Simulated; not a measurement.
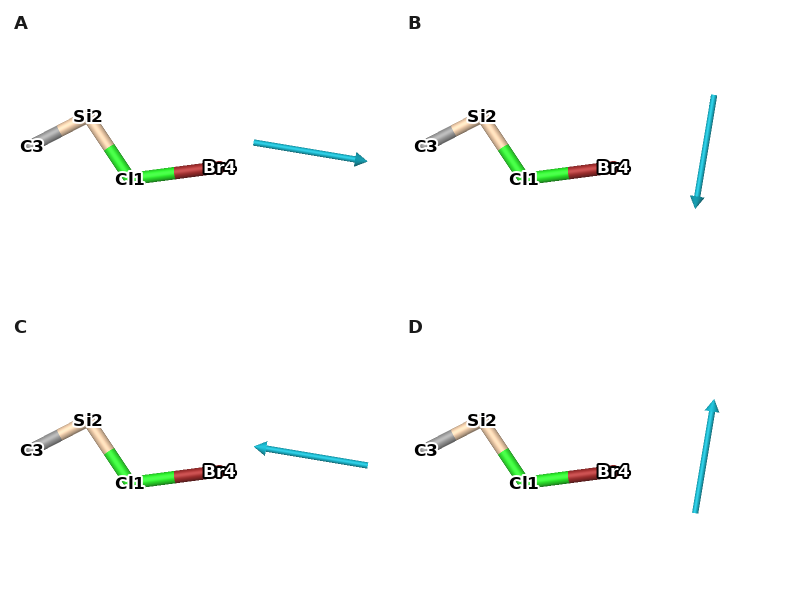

The same molecule four times, each with an arrow. Computed geometry: PBE0-D4/def2-TZVP optimisation. No frequency run is at hand to confirm it as a minimum. Level of theory: RKS PBE0-D4/def2-TZVP.

Question: Which arrow points along the dipole moment, from the negative to the positive end?

Answer: D. The dipole moment is 0.94 D; it points from the side of Cl1 to the side of Si2 (the outermost atoms at the two ends).

The PBE0-D4/def2-TZVP run behind this (4 atoms in its input) took 40 s of wall time on 2 threads of Arm Neoverse V1. The host was shared, so the time is rough. The program was a development build.
